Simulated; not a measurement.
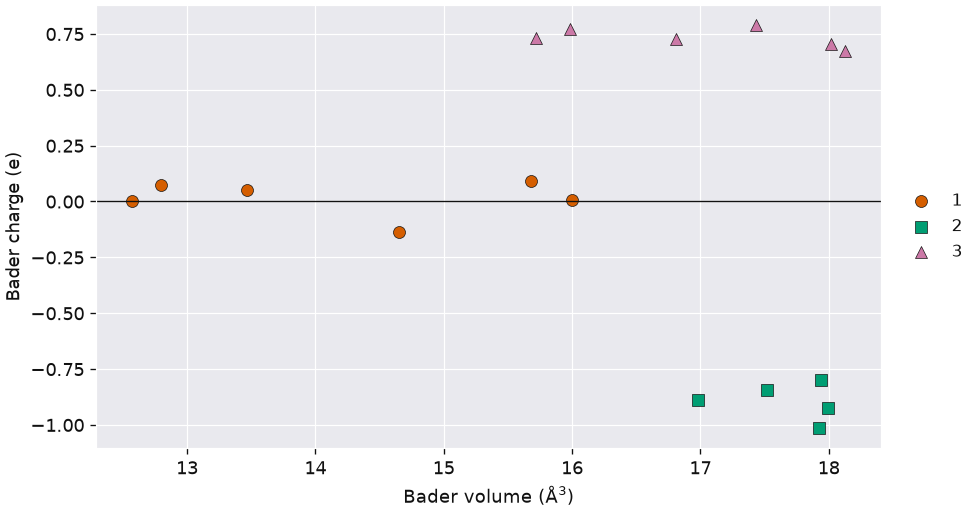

Bader charges of the atoms (positive: electrons lost), against the volumes of their basins.

Structure: Mn₆Nb₆Ge₅ (defect cell), 17 atoms in the cell.

DFT with PBE, PAW plane waves, spin-polarised, 3×3×3 k mesh, 420 eV cutoff, Fermi-Dirac smearing of 0.1 eV.

Which number is which element?

1 is Mn; 2 is Ge; 3 is Nb. The Bader charges are Nb from +0.67 to +0.79 e, Mn from −0.14 to +0.09 e and Ge from −1.01 to −0.80 e.

The atoms aren't at rest in this cell (largest force 7.0 eV/Å), so the relaxed material can differ. Some starting moments didn't survive the run.

The run behind this (17 atoms in its input) took 2.4 min of wall time on 4 threads (processor not recorded). The program was a development build.
